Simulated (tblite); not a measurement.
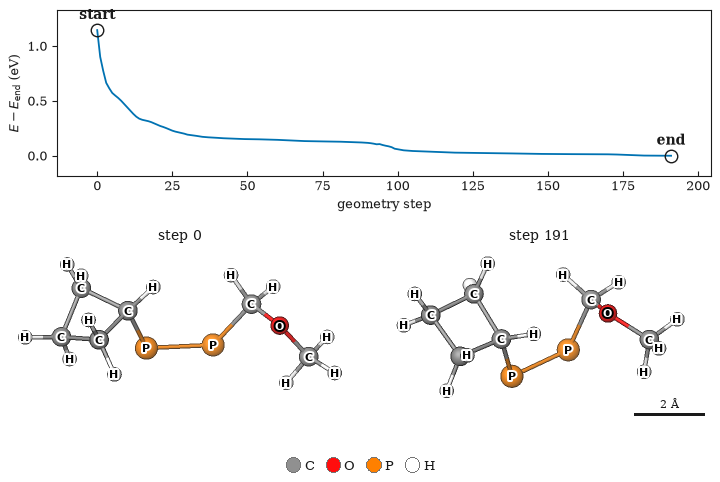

First and last geometry of a relaxation of C6H12OP2, with the history of the run. Style: ball-and-stick. Shown at a tilt.

Computed with tblite 0.8.0, GFN2-xTB geometry optimisation, gas phase. 

What do the curves and the structures tell?

It converged. Over 191 geometry steps the energy falls by 1.145 eV. The atom that moves furthest after the best rigid fit is an H atom (1.76 Å). By element the largest moves are H 1.76 Å, O 0.98 Å, C 0.95 Å, P 0.85 Å. Among the contacts that change: C–P 2.782 → 3.464 Å, C–P 1.830 → 1.874 Å, C–O 1.360 → 1.401 Å, C–P 1.867 → 1.903 Å. Bond angles that change, for instance: P–P–C 118.5° → 107.5°, C–P–P 115.9° → 106.8°, P–C–H 119.4° → 110.4°. Among other motions, torsion angles change about C–P by about 50°, C–P by about 35°, C–C by about 30°. Cost: 1.9 s on 1 thread of Arm Neoverse V1 (shared host).
